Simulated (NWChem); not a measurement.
Run report: C2H2FSi (charge −1), single-point calculation (part 1 of 2)

The run: single-point calculation of C2H2FSi, charge −1. Method and program: MP2/def2-SVPD, RHF (NWChem 7.3.0).

The geometry is that of the parent species in another charge or spin state. The geometry comes from this level: PBE0-D4/def2-TZVP.

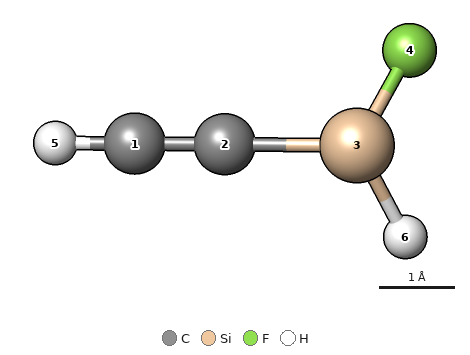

The input geometry (ball-and-stick view, seen on its broad side; atoms are numbered from 1 in the order of the input).

**The input**
```
start geom
title "C2H2FSi energy"
memory 2200 mb
charge -1

geometry units au noautosym nocenter noautoz
  C    0.22317666  -1.28501376  -3.03433324
  C    0.22752303  -0.40383447  -0.92615477
  Si   0.63929435   0.88193518   2.20871189
  F   -0.90328909  -0.77913408   4.20804213
  H    0.18953953  -2.05828969  -4.89495758
  H   -0.29687597   3.52320539   2.35138622
end

basis spherical bse
  * library def2-SVPD
end

scf
  thresh 1e-08
  maxiter 80
end

mp2
  freeze core 8
  tight
end

task mp2 energy
```

Run on 1 thread of Intel Xeon @ 2.90GHz (Ice Lake), 192 GiB of memory available, shared host.

Launch command:
```bash
nwchem geom.nw > geom.out
```

**Log**
```
Northwest Computational Chemistry Package (NWChem) 7.3.0
             --------------------------------------------------------

           Job information
           ---------------

    nwchem branch   = 7.3.0
    use scalapack   = T
    input           = geom.nw
    prefix          = geom.
    data base       = ./geom.db
    status          = startup
    nproc           =        1

           Memory information
           ------------------

    heap     =     72089600 doubles =      550.0 Mbytes
    stack    =     72089597 doubles =      550.0 Mbytes
    global   =    144179200 doubles =     1100.0 Mbytes (distinct from heap & stack)
    total    =    288358397 doubles =     2200.0 Mbytes
    verify   = yes
    hardfail = no

           Directory information
           ---------------------

  0 permanent = .
  0 scratch   = .

                                NWChem Input Module
                                -------------------

                                  C2H2FSi energy
                                  --------------

                             Geometry "geometry" -> ""
                             -------------------------

 Output coordinates in a.u. (scale by  1.000000000 to convert to a.u.)

  No.       Tag          Charge          X              Y              Z
 ---- ---------------- ---------- -------------- -------------- --------------
    1 C                    6.0000     0.22317666    -1.28501376    -3.03433324
    2 C                    6.0000     0.22752303    -0.40383447    -0.92615477
    3 Si                  14.0000     0.63929435     0.88193518     2.20871189
    4 F                    9.0000    -0.90328909    -0.77913408     4.20804213
    5 H                    1.0000     0.18953953    -2.05828969    -4.89495758
    6 H                    1.0000    -0.29687597     3.52320539     2.35138622

      Atomic Mass
      -----------

      C                 12.000000
      Si                27.976930
      F                 18.998400
      H                  1.007825

 Effective nuclear repulsion energy (a.u.)     130.5760008176

            Nuclear Dipole moment (a.u.)
            ----------------------------
        X                 Y               Z
 ---------------- ---------------- ----------------
     3.4173807900    -3.3332878800    42.4878462100

            XYZ format geometry
            -------------------
     6
 geometry
 C                     0.11810001    -0.68000005    -1.60570012
 C                     0.12040001    -0.21370001    -0.49010003
 Si                    0.33830003     0.46670003     1.16880008
 F                    -0.47800004    -0.41230003     2.22680016
 H                     0.10030001    -1.08920008    -2.59030019
 H                    -0.15710001     1.86440014     1.24430009

 ==============================================================================
                                internuclear distances
 ------------------------------------------------------------------------------
       center one      |      center two      | atomic units |       a.u.
 ------------------------------------------------------------------------------
    2 C                |   1 C                |     2.28493  |     2.28493
    3 Si               |   2 C                |     3.41323  |     3.41323
    4 F                |   3 Si               |     3.02259  |     3.02259
    5 H                |   1 C                |     2.01519  |     2.01519
    6 H                |   3 Si               |     2.80590  |     2.80590
 ------------------------------------------------------------------------------
                         number of included internuclear distances:          5
 ==============================================================================

 ==============================================================================
                                 internuclear angles
 ------------------------------------------------------------------------------
        center 1       |       center 2       |       center 3       |  degrees
 ------------------------------------------------------------------------------
    2 C                |   1 C                |   5 H                |   179.14
    1 C                |   2 C                |   3 Si               |   173.17
    2 C                |   3 Si               |   4 F                |   109.81
    2 C                |   3 Si               |   6 H                |   111.16
    4 F                |   3 Si               |   6 H                |   108.26
 ------------------------------------------------------------------------------
                            number of included internuclear angles:          5
 ==============================================================================

 Summary of "ao basis" -> "" (spherical)
 ------------------------------------------------------------------------------
       Tag                 Description            Shells   Functions and Types
 ---------------- ------------------------------  ------  ---------------------
 *                         def2-SVPD                  on all atoms

                      Basis "ao basis" -> "ao basis" (spherical)
                      -----
  [basis functions not shown]

 Summary of "ao basis" -> "ao basis" (spherical)
 ------------------------------------------------------------------------------
       Tag                 Description            Shells   Functions and Types
 ---------------- ------------------------------  ------  ---------------------
 C                         def2-SVPD                 8       20   4s2p2d
 Si                        def2-SVPD                10       24   5s3p2d
 F                         def2-SVPD                 9       23   4s3p2d
 H                         def2-SVPD                 4        8   2s2p

                                 NWChem SCF Module
                                 -----------------

                                  C2H2FSi energy

  ao basis        = "ao basis"
  functions       =   103
  atoms           =     6
  closed shells   =    19
  open shells     =     0
  charge          =  -1.00
  wavefunction    = RHF
  input vectors   = atomic
  output vectors  = ./geom.movecs
  use symmetry    = F
  symmetry adapt  = F

 Summary of "ao basis" -> "ao basis" (spherical)
 ------------------------------------------------------------------------------
       Tag                 Description            Shells   Functions and Types
 ---------------- ------------------------------  ------  ---------------------
 C                         def2-SVPD                 8       20   4s2p2d
 Si                        def2-SVPD                10       24   5s3p2d
 F                         def2-SVPD                 9       23   4s3p2d
 H                         def2-SVPD                 4        8   2s2p

 Forming initial guess at       0.0s

      Superposition of Atomic Density Guess
      -------------------------------------

 Sum of atomic energies:        -464.28477589

 Renormalizing density from      37.00 to     38

      Non-variational initial energy
      ------------------------------

 Total energy =    -473.252609
 1-e energy   =    -924.549484
 2-e energy   =     320.720874
 HOMO         =       0.134362
 LUMO         =       0.232385

 Starting SCF solution at       0.3s

 ----------------------------------------------
         Quadratically convergent ROHF

 Convergence threshold     :          1.000E-08
 Maximum no. of iterations :           80
 Final Fock-matrix accuracy:          1.000E-10
 ----------------------------------------------

              iter       energy          gnorm     gmax       time
             ----- ------------------- --------- --------- --------
                 1     -464.9008119247  1.23D+00  1.85D-01      1.2
                 2     -464.9941461092  3.22D-01  7.41D-02      3.0
                 3     -465.0042019889  2.57D-02  4.47D-03      5.4
                 4     -465.0043000111  3.74D-04  1.19D-04     10.0
                 5     -465.0043000655  8.19D-08  1.47D-08     18.9
                 6     -465.0043000655  9.80D-10  2.60D-10     23.6

       Final RHF  results
       ------------------

         Total SCF energy =   -465.004300065533
      One-electron energy =   -910.587229339544
      Two-electron energy =    315.006928456412
 Nuclear repulsion energy =    130.576000817599

        Time for solution =     23.3s

             Final eigenvalues
             -----------------

              1
    1  -68.5548
    2  -26.0775
    3  -11.0605
    4  -11.0529
    5   -5.9189
    6   -4.0305
    7   -4.0287
    8   -4.0274
    9   -1.3582
   10   -0.8375
   11   -0.5889
   12   -0.5450
   13   -0.4739
   14   -0.4676
   15   -0.4417
   16   -0.3112
   17   -0.2445
   18   -0.2337
   19   -0.0334
   20    0.2237
   21    0.2568
   22    0.2858
   23    0.3035
   24    0.3169
   25    0.3289
   26    0.3495
   27    0.3620
   28    0.3821
   29    0.3994

                       ROHF Final Molecular Orbital Analysis
                       -------------------------------------

 Vector    9  Occ=2.000000D+00  E=-1.358193D+00
              MO Center= -4.3D-01, -3.6D-01,  2.2D+00, r^2= 3.9D-01
   Bfn.  Coefficient  Atom+Function         Bfn.  Coefficient  Atom+Function
  ----- ------------  ---------------      ----- ------------  ---------------
    66      0.598084  4 F  s                 67      0.446364  4 F  s
    65      0.303941  4 F  s                  3      0.203677  1 C  s
    23     -0.166031  2 C  s

 Vector   10  Occ=2.000000D+00  E=-8.375136D-01
              MO Center=  1.2D-01, -4.6D-01, -1.1D+00, r^2= 8.5D-01
   Bfn.  Coefficient  Atom+Function         Bfn.  Coefficient  Atom+Function
  ----- ------------  ---------------      ----- ------------  ---------------
     3      0.581006  1 C  s                  2      0.410857  1 C  s
    22      0.399163  2 C  s                  1     -0.221274  1 C  s
    21     -0.210383  2 C  s                 30      0.174084  2 C  pz
    23     -0.169421  2 C  s                 27     -0.157147  2 C  pz

 Vector   11  Occ=2.000000D+00  E=-5.888647D-01
              MO Center= -1.6D-02, -3.7D-01, -2.0D-01, r^2= 4.3D+00
   Bfn.  Coefficient  Atom+Function         Bfn.  Coefficient  Atom+Function
  ----- ------------  ---------------      ----- ------------  ---------------
    43      0.324049  3 Si s                 23      0.298614  2 C  s
    88     -0.261855  5 H  s                 22      0.229593  2 C  s
     2     -0.221068  1 C  s                 42      0.217777  3 Si s
    71      0.213455  4 F  pz                44     -0.200425  3 Si s
     3     -0.178852  1 C  s                  7      0.168939  1 C  pz

 Vector   12  Occ=2.000000D+00  E=-5.449560D-01
              MO Center= -1.4D-01, -5.7D-01, -1.3D-02, r^2= 5.4D+00
   Bfn.  Coefficient  Atom+Function         Bfn.  Coefficient  Atom+Function
  ----- ------------  ---------------      ----- ------------  ---------------
    23      0.578092  2 C  s                  3     -0.502789  1 C  s
    88     -0.297064  5 H  s                  7      0.276752  1 C  pz
    71     -0.250917  4 F  pz                30     -0.235950  2 C  pz
    70      0.229827  4 F  py                43     -0.224886  3 Si s
    69      0.192240  4 F  px                10     -0.182339  1 C  pz

 Vector   13  Occ=2.000000D+00  E=-4.738993D-01
              MO Center= -3.4D-01, -3.6D-01,  1.6D+00, r^2= 2.1D+00
   Bfn.  Coefficient  Atom+Function         Bfn.  Coefficient  Atom+Function
  ----- ------------  ---------------      ----- ------------  ---------------
    69      0.358455  4 F  px                70      0.339737  4 F  py
    71      0.269695  4 F  pz                72     -0.247030  4 F  px
    73     -0.235463  4 F  py                74     -0.195128  4 F  pz
    27      0.183856  2 C  pz

 Vector   14  Occ=2.000000D+00  E=-4.675641D-01
              MO Center= -4.5D-01, -3.2D-01,  2.2D+00, r^2= 7.1D-01
   Bfn.  Coefficient  Atom+Function         Bfn.  Coefficient  Atom+Function
  ----- ------------  ---------------      ----- ------------  ---------------
    69      0.460938  4 F  px                70     -0.417370  4 F  py
    72     -0.324354  4 F  px                73      0.298536  4 F  py

 Vector   15  Occ=2.000000D+00  E=-4.417348D-01
              MO Center= -1.1D-01, -6.1D-02,  1.1D+00, r^2= 2.8D+00
   Bfn.  Coefficient  Atom+Function         Bfn.  Coefficient  Atom+Function
  ----- ------------  ---------------      ----- ------------  ---------------
    71      0.448117  4 F  pz                74     -0.313777  4 F  pz
     3      0.301881  1 C  s                 27     -0.251522  2 C  pz
    23     -0.214858  2 C  s                 43     -0.190179  3 Si s
     7      0.162058  1 C  pz
```

The NWChem run behind this (6 atoms in its input) needed 28 s of wall time on one thread of Intel Xeon Platinum 8375C (Ice Lake). The machine was shared with other jobs.
